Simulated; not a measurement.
# λ, α²F and ρ(T) of CaSiB in the AlB2 type

Wanted: the electron–phonon coupling λ, α²F(ω) and the phonon-limited resistivity of CaSiB in the AlB2 type, on meshes from cheap to dear.

Method: DFT PBE, scalar-relativistic, plane waves, PAW; PAW set soft_1.

The structure was built from a prototype and need not be the compound's stable phase.

**1. The structure**

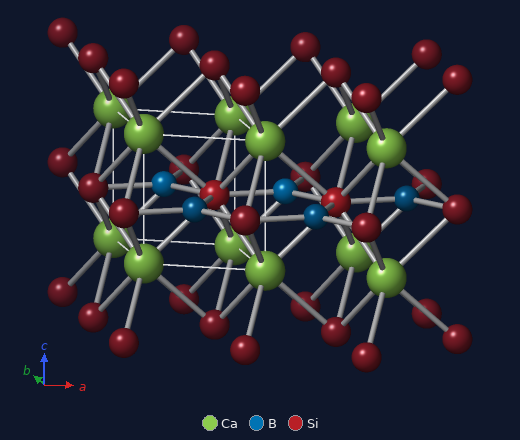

The starting structure, seen slightly off an axis (calcium green, boron blue, silicon red). 2×1×1 cells are drawn. Some periodic images of atoms are drawn too.

As a file:

```cif
data_structure
_symmetry_space_group_name_H-M 'P-6m2'
_symmetry_Int_Tables_number 187
_cell_length_a 4.2628
_cell_length_b 4.2628
_cell_length_c 4.4759
_cell_angle_alpha 90.000
_cell_angle_beta 90.000
_cell_angle_gamma 120.000
_cell_volume 70.44
loop_
_atom_site_label
_atom_site_type_symbol
_atom_site_symmetry_multiplicity
_atom_site_Wyckoff_symbol
_atom_site_fract_x
_atom_site_fract_y
_atom_site_fract_z
_atom_site_occupancy
Ca1 Ca 1 a 0.00000 0.00000 0.00000 1
B1 B 1 d 0.33333 0.66667 0.50000 1
Si1 Si 1 f 0.66667 0.33333 0.50000 1
```

**2. Rough relaxation**

Large forces or a large pressure at the start call for a first relaxation with loose thresholds.

The input, input.yaml:

```yaml
crystal:
  lattice:
    - [4.26275, 0.0, 0.0]
    - [-2.13138, 3.69165, 0.0]
    - [0.0, 0.0, 4.47589]
  atoms:
    - { symbol: Ca, position: [0.0, 0.0, 0.0] }
    - { symbol: B, position: [0.33333333, 0.66666667, 0.5] }
    - { symbol: Si, position: [0.66666667, 0.33333333, 0.5] }
kpoints:
  mp_grid: { grid: [6, 6, 4] }
hamiltonian:
  xc: pbe
  pseudopotentials: { kind: paw, paw: { folder: soft_1 } }
scf:
  occupations: { method: gaussian, width: 0.1 }
output:
  forces: true
  stress: true
  eigenvalues: true
relax:
  adjacent_minimum: "off"
  f_tol: 0.05
  max_steps: 80
  cell: { stress_tol: 0.5 }
```

The run is started by

```console
$ dft run input.yaml --threads 4 --pin off --max-ram 12288MiB --backend cpu --events-out ev --progress --plain --runs-dir out
```

Numbers of over 12 decimals in the logs are rounded to 6 here.

The program printed:

```text
The last accepted step is kept in <dir> (removed where the run ends without a failure and the disk answers)
Engine: dft, aarch64-unknown-linux-gnu
Pseudopotentials: kind: paw
Pseudopotential: Ca, paw, valence charge 10, recommended cutoff 420 eV (normal), soft_1/Ca.paw
Pseudopotential: B, paw, valence charge 3, recommended cutoff 420 eV (normal), soft_1/B.paw
Pseudopotential: Si, paw, valence charge 4, recommended cutoff 420 eV (normal), soft_1/Si.paw
Functional definition: PBE
  parameter kappa = 0.804
  parameter beta = 0.066725
  exchange = pbe_x(kappa = kappa, mu = beta*pi^2/3)
  correlation = pbe_c(beta = beta)
Crystal: 3 atoms, lattice volume = 70.435 Å³
Basis set: ecut = 420 eV, 1413 PW (Γ), exchange–correlation on 60×60×60 points (8 copies of the dense FFT grid, shifted against one another)
Bands: 13, of which v1, the nominal top of the filled ones, is band 9 counted from 1 (8 counted from 0)
Symmetry: 12 space group operations
Space group: P-6m2 (ITA 187), of the structure as read, at distance tolerance 4.1e-5 Å
k-points: 21 of 144 (time reversal used)
Non-local potential: Ca, projectors of the file, l = 0: 3, l = 1: 2, l = 2: 2
Non-local potential: B, projectors of the file, l = 0: 2, l = 1: 2, l = 2: 1
Non-local potential: Si, projectors of the file, l = 0: 2, l = 1: 2, l = 2: 1
PAW form: soft (Blöchl's): semilocal exchange-correlation on the pseudo side does not see the compensation charge
PAW one-centre angular grid: Ca, 110 points (default); XC on 64 Gauss nodes
PAW one-centre angular grid: B, 110 points (default); XC on 64 Gauss nodes
PAW one-centre angular grid: Si, 110 points (default); XC on 64 Gauss nodes
Initial density: superposition of atomic densities (chi_scale 0.1, normalization cell, long waves kept (reshape's long-wave potential 0.00 eV rms))
Initial wavefunctions: pseudopotential atomic-orbital guess
Functional: x = pbe(κ = 0.804, μ = 0.219515), c = pbe(β = 0.066725)
SCF iter   1: F=—  HF=-2607.612331 eV  |F-HF|=—  |Δ(HF+E_count)|=         —  Δρ=2.46e-2  dr2=5.77e-1  ethr=3.10e-3  ⟨swp⟩=6.7  Hψ=1893  notcnv=0
preconditioner: auto → none  [metal: Δε(μ)=0.000 eV  Ē_g=6.120 eV  σ=0.100 eV  W_gap=0.00  n_scr=8 (ndim 8)  ℏωp=13.3 eV  f_vac=0.000  D(μ)=1.58/eV (n_scr^D=8)  sad-step TF]
SCF iter   2: F=—  HF=-2607.502501 eV  |F-HF|=—  |Δ(HF+E_count)|=   1.10e-1  Δρ=1.39e-2  dr2=1.61e-1  ethr=3.10e-3  ⟨swp⟩=2.2  Hψ=528  notcnv=0  defer=4
SCF iter   3: F=—  HF=-2607.488134 eV  |F-HF|=—  |Δ(HF+E_count)|=   1.44e-2  Δρ=3.63e-3  dr2=2.25e-2  ethr=9.48e-4  ⟨swp⟩=3.4  Hψ=521  notcnv=0  defer=4
SCF iter   4: F=—  HF=-2607.486699 eV  |F-HF|=—  |Δ(HF+E_count)|=   1.43e-3  Δρ=2.67e-3  dr2=1.19e-2  ethr=1.32e-4  ⟨swp⟩=2.0  Hψ=421  notcnv=0  defer=4
SCF iter   5: F=—  HF=-2607.484047 eV  |F-HF|=—  |Δ(HF+E_count)|=   2.65e-3  Δρ=7.45e-4  dr2=8.96e-4  ethr=7.02e-5  ⟨swp⟩=1.9  Hψ=355  notcnv=0  defer=3
SCF iter   6: F=—  HF=-2607.483886 eV  |F-HF|=—  |Δ(HF+E_count)|=   1.61e-4  Δρ=1.23e-4  dr2=2.05e-5  ethr=5.27e-6  ⟨swp⟩=1.9  Hψ=351  notcnv=0  defer=3
SCF iter   7: F=—  HF=-2607.483841 eV  |F-HF|=—  |Δ(HF+E_count)|=   4.48e-5  Δρ=1.30e-5  dr2=1.12e-7  ethr=1.21e-7  ⟨swp⟩=2.0  Hψ=366  notcnv=0  defer=3
SCF iter   8: F=-2607.483842 eV  HF=-2607.483842 eV  |F-HF|=6.49e-9  |Δ(HF+E_count)|=   1.01e-7  Δρ=2.94e-6  dr2=1.29e-8  ethr=5.88e-10  ⟨swp⟩=6.9  Hψ=1476  notcnv=0
SCF 1 converged in 8 iterations: F = -2607.483842 eV  dr2 = 1.29e-8
  greatest PAW one-centre occupation: 0.995 electrons in one spin orbital (limit 2), on the Ca atom at site 0 (counted from 0), in its partial waves of l = 0
relax step   1: F+E_penalty+E_count = -2607.48384151 eV  Δ(F+E_penalty+E_count) = +0.000e0 eV  max|allowed force component| = 8.712e-17 eV/Å  Δτ_max = 0.0000 Å  P = -16.351 GPa  Ω = 70.435 Å³  (8 SCF iters, dr2 threshold 1.00e-7 eV, accepted)
Crystal: 3 atoms, lattice volume = 62.926 Å³
Basis set: ecut = 420 eV, 1215 PW (Γ), exchange–correlation on 60×60×60 points (8 copies of the dense FFT grid, shifted against one another)
Initial density: handed on by an earlier stage of this run
Initial wavefunctions: those handed on with the density
iter 1 solved again at ethr=2.55e-4 eV; its pass at ethr=3.10e-3 eV (dr2=4.34e-2 eV) is discarded
SCF iter   1: F=—  HF=-2608.421738 eV  |F-HF|=—  |Δ(HF+E_count)|=         —  Δρ=6.42e-3  dr2=4.41e-2  ethr=2.55e-4  ⟨swp⟩=1.0  Hψ=2093  notcnv=0
preconditioner: auto → none  [insulator: Δε(μ)=0.179 eV  Ē_g=6.937 eV  σ=0.100 eV  W_gap=0.72  n_scr=8 (ndim 8)  ℏωp=14.0 eV  f_vac=0.000  D(μ)=0.95/eV (n_scr^D=2)  ε∞_Penn≈5.1]
SCF iter   2: F=—  HF=-2608.413180 eV  |F-HF|=—  |Δ(HF+E_count)|=   8.56e-3  Δρ=3.21e-3  dr2=1.04e-2  ethr=2.55e-4  ⟨swp⟩=2.0  Hψ=454  notcnv=0
SCF iter   3: F=—  HF=-2608.410975 eV  |F-HF|=—  |Δ(HF+E_count)|=   2.21e-3  Δρ=1.46e-3  dr2=1.21e-3  ethr=6.09e-5  ⟨swp⟩=2.0  Hψ=352  notcnv=0
SCF iter   4: F=—  HF=-2608.410917 eV  |F-HF|=—  |Δ(HF+E_count)|=   5.80e-5  Δρ=3.73e-4  dr2=1.53e-4  ethr=7.14e-6  ⟨swp⟩=2.1  Hψ=338  notcnv=0
SCF iter   5: F=—  HF=-2608.410867 eV  |F-HF|=—  |Δ(HF+E_count)|=   5.01e-5  Δρ=7.51e-5  dr2=2.40e-6  ethr=9.00e-7  ⟨swp⟩=2.9  Hψ=421  notcnv=0
SCF iter   6: F=-2608.410868 eV  HF=-2608.410868 eV  |F-HF|=7.11e-8  |Δ(HF+E_count)|=   1.39e-6  Δρ=1.43e-5  dr2=7.71e-8  ethr=1.76e-9  ⟨swp⟩=6.6  Hψ=1514  notcnv=0
SCF 2 converged in 6 iterations: F = -2608.410868 eV  dr2 = 7.71e-8
relax step   2: F+E_penalty+E_count = -2608.41086796 eV  Δ(F+E_penalty+E_count) = -9.270e-1 eV  max|allowed force component| = 3.778e-17 eV/Å  Δτ_max = 0.0000 Å  P = -16.089 GPa  Ω = 62.926 Å³  energy of the carried Pulay correction = +8.851e-4 eV  (6 SCF iters, dr2 threshold 3.00e-7 eV, accepted)
Crystal: 3 atoms, lattice volume = 56.085 Å³
Basis set: ecut = 420 eV, 1107 PW (Γ), exchange–correlation on 60×60×60 points (8 copies of the dense FFT grid, shifted against one another)
iter 1 solved again at ethr=3.69e-4 eV; its pass at ethr=3.10e-3 eV (dr2=6.28e-2 eV) is discarded
SCF iter   1: F=—  HF=-2609.215522 eV  |F-HF|=—  |Δ(HF+E_count)|=         —  Δρ=8.43e-3  dr2=6.40e-2  ethr=3.69e-4  ⟨swp⟩=1.0  Hψ=2121  notcnv=0
preconditioner: auto → none  [insulator: Δε(μ)=0.113 eV  Ē_g=7.502 eV  σ=0.100 eV  W_gap=0.56  n_scr=8 (ndim 8)  ℏωp=14.9 eV  f_vac=0.000  D(μ)=1.14/eV (n_scr^D=8)  ε∞_Penn≈4.9]
SCF iter   2: F=—  HF=-2609.201476 eV  |F-HF|=—  |Δ(HF+E_count)|=   1.40e-2  Δρ=3.60e-3  dr2=1.19e-2  ethr=3.69e-4  ⟨swp⟩=2.0  Hψ=467  notcnv=0
SCF iter   3: F=—  HF=-2609.198464 eV  |F-HF|=—  |Δ(HF+E_count)|=   3.01e-3  Δρ=1.60e-3  dr2=1.14e-3  ethr=7.01e-5  ⟨swp⟩=2.0  Hψ=357  notcnv=0
SCF iter   4: F=—  HF=-2609.198283 eV  |F-HF|=—  |Δ(HF+E_count)|=   1.81e-4  Δρ=2.84e-4  dr2=6.04e-5  ethr=6.69e-6  ⟨swp⟩=2.1  Hψ=363  notcnv=0
SCF iter   5: F=—  HF=-2609.198254 eV  |F-HF|=—  |Δ(HF+E_count)|=   2.86e-5  Δρ=6.85e-5  dr2=1.33e-6  ethr=3.55e-7  ⟨swp⟩=2.3  Hψ=427  notcnv=0
SCF iter   6: F=-2609.198255 eV  HF=-2609.198255 eV  |F-HF|=9.11e-8  |Δ(HF+E_count)|=   9.46e-7  Δρ=1.93e-5  dr2=9.56e-8  ethr=1.76e-9  ⟨swp⟩=6.1  Hψ=1459  notcnv=0
SCF 3 converged in 6 iterations: F = -2609.198255 eV  dr2 = 9.56e-8
relax step   3: F+E_penalty+E_count = -2609.19825497 eV  Δ(F+E_penalty+E_count) = -7.874e-1 eV  max|allowed force component| = 1.359e-16 eV/Å  Δτ_max = 0.0000 Å  P = -12.552 GPa  Ω = 56.085 Å³  energy of the carried Pulay correction = +1.783e-3 eV  (6 SCF iters, dr2 threshold 3.00e-7 eV, accepted)
[...]
relax step   4: F+E_penalty+E_count = -2609.65964698 eV  Δ(F+E_penalty+E_count) = -4.614e-1 eV  max|allowed force component| = 4.819e-17 eV/Å  Δτ_max = 0.0000 Å  P = -4.474 GPa  Ω = 49.800 Å³  energy of the carried Pulay correction = +2.699e-3 eV  (6 SCF iters, dr2 threshold 3.00e-7 eV, accepted)
[...]
relax step   5: F+E_penalty+E_count = -2609.69054960 eV  Δ(F+E_penalty+E_count) = -3.090e-2 eV  max|allowed force component| = 4.934e-17 eV/Å  Δτ_max = 0.0000 Å  P = +2.217 GPa  Ω = 47.280 Å³  energy of the carried Pulay correction = +3.093e-3 eV  (6 SCF iters, dr2 threshold 3.00e-7 eV, accepted)
[...]
relax step   6: F+E_penalty+E_count = -2609.71033476 eV  Δ(F+E_penalty+E_count) = -1.979e-2 eV  max|allowed force component| = 2.806e-16 eV/Å  Δτ_max = 0.0000 Å  P = +0.076 GPa  Ω = 47.714 Å³  energy of the carried Pulay correction = +3.024e-3 eV  (5 SCF iters, dr2 threshold 3.00e-7 eV, accepted)
[...]
relax step   7: F+E_penalty+E_count = -2609.71123560 eV  Δ(F+E_penalty+E_count) = -9.008e-4 eV  max|allowed force component| = 1.527e-16 eV/Å  Δτ_max = 0.0000 Å  P = +0.046 GPa  Ω = 47.838 Å³  energy of the carried Pulay correction = +3.005e-3 eV  (4 SCF iters, dr2 threshold 3.00e-7 eV, accepted)
Basis set: ecut = 420 eV, 921 PW (Γ), exchange–correlation on 48×48×60 points (8 copies of the dense FFT grid, shifted against one another)
Initial wavefunctions: pseudopotential atomic-orbital guess (no wavefunctions were taken with the density)
iter 1 solved again at ethr=1.27e-6 eV; its pass at ethr=3.10e-3 eV (dr2=2.15e-4 eV) is discarded
SCF iter   1: F=—  HF=-2609.710138 eV  |F-HF|=—  |Δ(HF+E_count)|=         —  Δρ=1.36e-4  dr2=9.65e-7  ethr=1.27e-6  ⟨swp⟩=2.2  Hψ=2624  notcnv=0
preconditioner: auto → none  [insulator: Δε(μ)=0.172 eV  Ē_g=8.120 eV  σ=0.100 eV  W_gap=0.69  n_scr=8 (ndim 8)  ℏωp=16.1 eV  f_vac=0.000  D(μ)=1.01/eV (n_scr^D=2)  ε∞_Penn≈4.9]
SCF iter   2: F=—  HF=-2609.710131 eV  |F-HF|=—  |Δ(HF+E_count)|=   7.04e-6  Δρ=6.93e-5  dr2=2.54e-7  ethr=5.68e-9  ⟨swp⟩=2.0  Hψ=372  notcnv=0
SCF iter   3: F=—  HF=-2609.710133 eV  |F-HF|=—  |Δ(HF+E_count)|=   1.80e-6  Δρ=1.35e-5  dr2=7.49e-8  ethr=1.49e-9  ⟨swp⟩=2.0  Hψ=369  notcnv=0
SCF iter   4: F=-2609.710133 eV  HF=-2609.710133 eV  |F-HF|=5.78e-10  |Δ(HF+E_count)|=   2.39e-8  Δρ=1.63e-6  dr2=1.34e-9  ethr=1.76e-11  ⟨swp⟩=3.3  Hψ=1162  notcnv=0
SCF 8 converged in 4 iterations: F = -2609.710133 eV  dr2 = 1.34e-9
relax step   8: F+E_penalty+E_count = -2609.71013310 eV  Δ(F+E_penalty+E_count) = +1.102e-3 eV  max|allowed force component| = 8.943e-17 eV/Å  Δτ_max = 0.0000 Å  P = +0.025 GPa  Ω = 47.838 Å³  stress off target by 5.97e-2 GPa  SCF on the basis re-selected at this cell (its energy is not comparable with the rows above)  (4 SCF iters)
basis re-selected at this cell: Δ(F+E_penalty+E_count) = +1.102e-3 eV, ΔP = -0.021 GPa vs the last step (what re-selecting the basis moved, of the pressure what is left beyond the Pulay correction that the steps carried, after the strain that the cell walked since its last selection, with what the two solves' SCF thresholds leave and, on support functions, any second-order correction that the steps lacked; it is no measure of the basis error at this ecutwfc). The dense FFT grid was sized anew with the basis: this SCF ran on 24×24×30 points, the steps before it on 30×30×30, so part of this shift can come from that change (see relax.cell in the input reference). [rest of the remark cut]
SCF converged after 4 iterations
Free energy (F): -2609.710133 eV
Harris-Foulkes:  -2609.710133 eV  (|F-HF|=5.78e-10)
Internal energy: -2609.705101 eV  (E = F + TS)
E sigma→0 (E₀):  -2609.707617 eV
Entropy (-TS):   -0.005032 eV (-1.677 meV/atom)
Fermi energy:    9.156385 eV
--- Per-component energies (eV) ---
  E_band       = -97.366764
  E_kinetic    = 345.124611
  E_local      = -720.065044  (includes V_loc(G=0)·N_el)
  E_nonlocal   = 120.942670
  E_hartree    = 239.670431
  E_xc         = -217.977326
  E_vxc        = -246.335559  (∫ρ·V_xc dr)
  E_paw        = -1455.116377  (= ΣΔE_a)
  E_vpaw       = -76.374847  (= ΣTr[D̂ρ^β])
  E_aug_tail   = 0.000035  (compensation charges beyond the density's cutoff)
  E_ewald      = -922.284101
  E_smearing   = -0.005032  (= −TS)
  E_closure    = 0.000000  (closes the sum)
  Σ components = -2609.710133   (vs F -2609.710133, Δ=0.00e0)
--- Forces (eV/Å), atoms counted from 1 ---
  atom   1  Ca    -0.00000000    -0.00000000     0.00000000
  atom   2  B      0.00000000    -0.00000000     0.00000000
  atom   3  Si    -0.00000000     0.00000000     0.00000000
  max |Σ_I F_I| component: 6.48e-17 eV/Å
--- Stress (GPa, compression-positive) ---
        0.008007       0.000000       0.000000
       -0.000000       0.008007       0.000000
        0.000000       0.000000       0.059697
  P = ⅓ Tr σ = 0.0252 GPa (0.252 kbar)
--- Band table (eV; the first three rows and the last of 21) ---
  k-point 0: bands = [... 5 lower, 6.1941, 7.8282, 7.8282, 8.5725, 12.3905, 12.7201, 12.7201, 13.7933]
  k-point 1: bands = [... 5 lower, 4.7392, 7.9704, 7.9704, 10.3110, 11.8602, 11.8602, 12.6166, 12.9218]
  k-point 2: bands = [... 5 lower, 3.7709, 8.1314, 8.1314, 11.4323, 11.4323, 11.8009, 12.3145, 12.3145]
  k-point 20: bands = [... 5 lower, 1.6400, 4.3481, 7.4561, 7.7188, 12.4157, 13.9523, 14.0808, 14.6024]
--- Relaxed structure (7 steps of the walk, 7 accepted, 1 SCFs on fresh bases) ---
  F+E_penalty+E_count = -2609.71013310 eV   max|allowed force component| = 8.943e-17 eV/Å   (the final SCF, on the basis selected at the relaxed cell)
  cell:  # Å, volume = 47.8375 Å³
    - [3.550488, 2.404404665880344e-6, 0.0]
    - [-1.775246, 3.074812, 0.0]
    - [0.0, 0.0, 4.381896]
  atoms:
    - { symbol: Ca, position: [0, 0, 0.0] }
    - { symbol: B, position: [0.333333, 0.666667, 0.5] }
    - { symbol: Si, position: [0.666667, 0.333333, 0.5] }
```

The job ended after 5.6 s (4 threads of Arm Neoverse V1, shared host; peak memory 0.35 GiB; 20 s of CPU time).

The steps of the relaxation:

```csv
step,energy less that of the first step (eV),largest force component (eV/Å),pressure (GPa),volume (Å³)
1,0.0000,0.0000,-16.35,70.44
2,-0.9270,0.0000,-16.09,62.93
3,-1.7144,0.0000,-12.55,56.09
4,-2.1758,0.0000,-4.47,49.80
5,-2.2067,0.0000,2.22,47.28
6,-2.2265,0.0000,0.08,47.71
7,-2.2274,0.0000,0.05,47.84
8*,-2.2263,0.0000,0.03,47.84
```

Relaxation steps marked * repeat the geometry before them on a plane-wave basis chosen anew for their cell, so energy and pressure can jump there.

The run keeps the 12 symmetry operations that it works with, so distortions that break them were not tested.

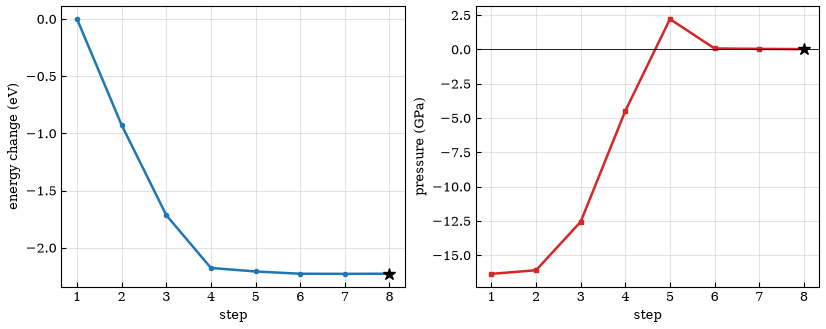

Energy and pressure along the relaxation. Stars mark steps on a basis chosen anew.

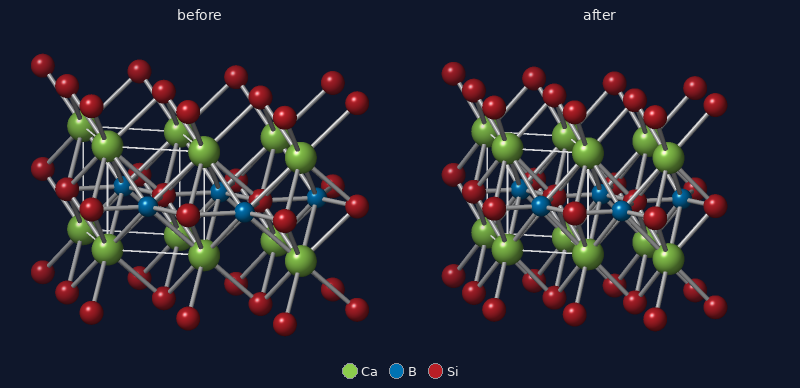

The structure before and after the relaxation, drawn at the same scale.

```csv
cell as run,before,after,change
a (Å),4.263,3.550,-16.7 %
b (Å),4.263,3.550,-16.7 %
c (Å),4.476,4.382,-2.1 %
volume (Å³/atom),23.48,15.95,-32.1 %
```

Final coordinates:

```
Ca B Si
1.0
     3.55049    0.00000    0.00000
    -1.77525    3.07481    0.00000
     0.00000    0.00000    4.38190
Ca B Si
1 1 1
Direct
  0.00000 0.00000 0.00000
  0.33333 0.66667 0.50000
  0.66667 0.33333 0.50000
```

Numbers from this step:

- pressure: 0.02524 GPa
- volume per atom: 15.95 Å³/atom
- metallic on mesh: yes
- gap on the k-mesh: 0 eV

The largest force is now zero by symmetry and the largest stress component 0.060 GPa.

**3. Relaxing cell and atoms**

The structure is brought to rest under this functional.

input.yaml, the sections that differ from step 2:

```yaml
crystal:
  lattice:
    - [3.5504880928, 2.4044e-06, 0.0]
    - [-1.7752461287, 3.074811682, 0.0]
    - [0.0, 0.0, 4.381895759]
  atoms:
    - { symbol: Ca, position: [0.0, 0.0, 0.0] }
    - { symbol: B, position: [0.3333333333, 0.6666666667, 0.5] }
    - { symbol: Si, position: [0.6666666667, 0.3333333333, 0.5] }
kpoints:
  mp_grid: { grid: [9, 9, 8] }
relax:
  adjacent_minimum: "off"
  f_tol: 0.005
  max_steps: 80
  cell: { stress_tol: 0.05 }
# hamiltonian, scf, output: as in step 2
```

The program printed:

```text
[the first part of the log is left out]
  E_vxc        = -246.372979  (∫ρ·V_xc dr)
  E_paw        = -1455.114105  (= ΣΔE_a)
  E_vpaw       = -76.366082  (= ΣTr[D̂ρ^β])
  E_aug_tail   = 0.000035  (compensation charges beyond the density's cutoff)
  E_ewald      = -922.845044
  E_smearing   = -0.006408  (= −TS)
  E_closure    = 0.000000  (closes the sum)
  Σ components = -2609.693198   (vs F -2609.693198, Δ=0.00e0)
[...]
--- Stress (GPa, compression-positive) ---
        0.030072      -0.000000      -0.000000
       -0.000000       0.030072       0.000000
       -0.000000       0.000000       0.003698
  P = ⅓ Tr σ = 0.0213 GPa (0.213 kbar)
--- Band table (eV; the first three rows and the last of 60) ---
[...]
--- Relaxed structure (3 steps of the walk, 3 accepted, 1 SCFs on fresh bases) ---
[...]
cell:  # Å, volume = 47.7574 Å³
    - [3.554151, 2.406896998014986e-6, 0.0]
    - [-1.777078, 3.077984, 0.0]
    - [0.0, 0.0, 4.365540]
  atoms:
    - { symbol: Ca, position: [0, 0, 0.0] }
    - { symbol: B, position: [0.333333, 0.666667, 0.5] }
    - { symbol: Si, position: [0.666667, 0.333333, 0.5] }
```

The job ended after 4.7 s (4 threads; peak memory 0.37 GiB).

Relaxation path:

```csv
step,energy less that of the first step (eV),largest force component (eV/Å),pressure (GPa),volume (Å³)
1,0.0000,0.0000,0.01,47.84
2,-0.0003,0.0000,0.19,47.66
3,-0.0003,0.0000,0.02,47.76
4,-0.0003,0.0000,0.02,47.76
```

The log counts 1 steps on a newly chosen plane-wave basis, not all of them marked here; energy and pressure can jump at such steps.

```csv
"conventional cell, symmetrised",before,after,change
a (Å),3.550,3.554,+0.1 %
b (Å),3.550,3.554,+0.1 %
c (Å),4.382,4.366,-0.4 %
volume (Å³/atom),15.95,15.92,-0.2 %
```

Final coordinates:

```
Ca B Si
1.0
     3.55415    0.00000    0.00000
    -1.77708    3.07798    0.00000
     0.00000    0.00000    4.36554
Ca B Si
1 1 1
Direct
  0.00000 0.00000 0.00000
  0.33333 0.66667 0.50000
  0.66667 0.33333 0.50000
```

Numbers from this step:

```yaml
pressure: 0.02128 GPa
volume_per_atom: 15.92 Å³/atom
```

The largest force is now zero by symmetry and the largest stress component 0.030 GPa.

[end of part 1 of 3]

[Logs are printed without paths, hosts, clocks, repeated set-up lines and the standing remarks that a program may print on its own settings, such as how far it seeks lower states.]

[Hosts, paths, dates, database ids (printed as entryN), source tags and the programs' standing remarks are cut or masked in the printed files.]
